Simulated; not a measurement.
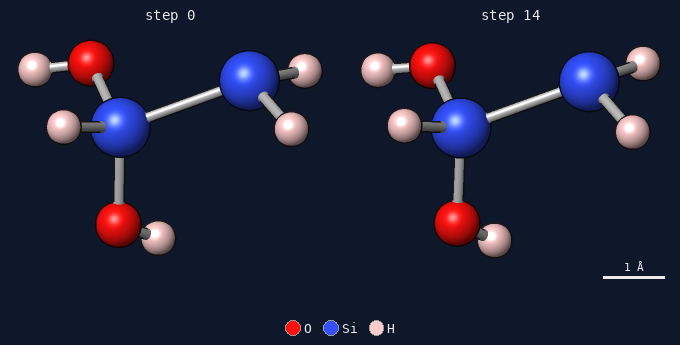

The structure of Si₂H₅O₂ (multiplicity 2) before (left) and after (right) a relaxation, at one scale.

Style: ball-and-stick. Shown at a tilt.

The start comes from PBE-D4/def2-SVP.

Computed with UKS PBE0-D4/def2-TZVP. Settings: force threshold 0.005 eV/Å; at most 150 steps.

### Summarise the run.

The atom that moves furthest after the best rigid fit is an H atom (0.13 Å). By element the largest moves are H 0.13 Å, O 0.05 Å, Si 0.02 Å. Near-neighbour distances that change, for instance: O–Si 1.686 → 1.647 Å, H–Si 1.510 → 1.489 Å, H–O 0.975 → 0.959 Å, Si–Si 2.341 → 2.331 Å. Bond angles that change, for instance: Si–O–H 114.2° → 117.3°, Si–O–H 114.8° → 117.5°. Over 13 accepted moves (14 points after the start) the energy falls by 6.41 kJ/mol. The largest force component goes from 0.85 to 0.0045 eV/Å. The line search rejected the trial step at point 9 of the run, counted from 0. The forces were under the threshold at step 10 (counted from 0), but the run went on from there.

Time and hardware: the PBE0-D4/def2-TZVP relaxation behind this (9 atoms in its input) took 51 s on 4 threads (processor not recorded). The program was a development build.
